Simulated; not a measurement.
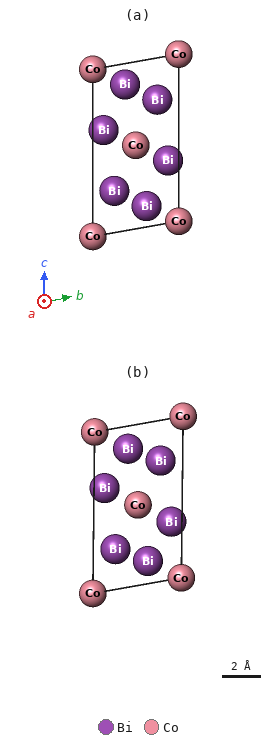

The structure of a crystal of CoBi3 (built on the BiF3 (D0_3) type) before (top) and after (bottom) a relaxation, at one scale.

Style: spheres-only. Shown: the reduced cell, along the a axis. Lengths and directions refer to the drawn axes.

Case: antiferromagnetic, doubled cell, propagation vector (0, 0, 1/2).

The calculation used DFT PBE, scalar-relativistic, plane waves, PAW. (plane-wave cutoff 420 eV; k-point mesh 10 × 10 × 5; occupations gaussian; smearing width 0.1 eV; collinear spin; cell and atoms relaxed; force threshold 0.01 eV/Å; at most 60 steps)

What changed between the two?

The run was cut off at its time limit before the relaxation converged, so the last structure is only a point on the way. Over 6 geometry steps the energy falls by 13.2 meV per atom. Largest force component: 0.0032 eV/Å at the start, 0.11 eV/Å at the end. The pressure goes from 0.13 to −0.37 GPa. The largest moves relative to the cell, 0.13 Å, are those of Bi atoms. Co stays in place. Cell: a = b 5.311 → 5.466 Å (+2.9 %), c 9.198 → 8.937 Å (−2.8 %), α 73.2° → 72.2°, β 73.2° → 72.2°. Volume +2.1 %. Among the contacts that change: Bi–Co 3.252 → 3.004 Å, Bi–Co 3.252 → 3.368 Å, Bi–Bi 3.252 → 3.285 Å. The space group (tolerance 0.01 Å) goes from Fm-3m (No. 225) to R-3m (No. 166). Cost: 12 min on 1 thread of Arm Neoverse V1, on a shared host, peak memory 1.2 GiB.
